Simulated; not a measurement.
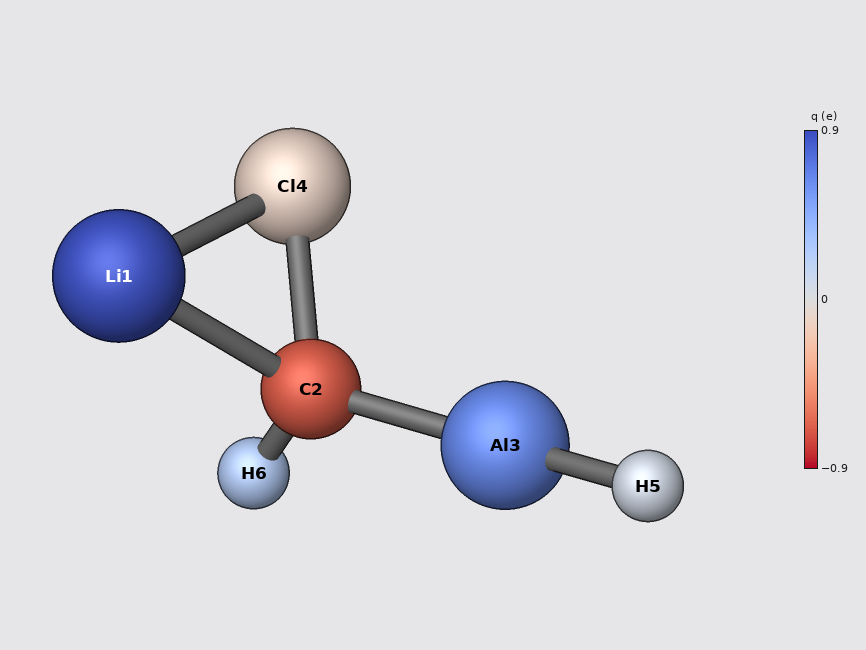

Atoms are coloured by their Mulliken charges. The species has charge +1 and is a spin singlet. The geometry was computed by an optimisation with PBE0-D4/def2-TZVP. No frequency run is at hand to confirm it as a minimum. Method: RKS PBE0-D4/def2-TZVP.

**Which atom carries the highest charge (most positive or least negative)?**

Li1 (0.86 e).

**And the lowest?**

C2 (−0.68 e).

Give the Mulliken charges atom by atom.

| atom | value (e) |
| --- | --- |
| Li1 | 0.86 |
| C2 | −0.68 |
| Al3 | 0.62 |
| Cl4 | −0.11 |
| H5 | 0.07 |
| H6 | 0.23 |

Mulliken values depend strongly on the basis set and can even reverse the polarity of a bond.

The PBE0-D4/def2-TZVP run behind this (6 atoms in its input) took 14 s on 2 threads of Intel Xeon 6975P-C. The host was shared with other jobs. The program was a development build.
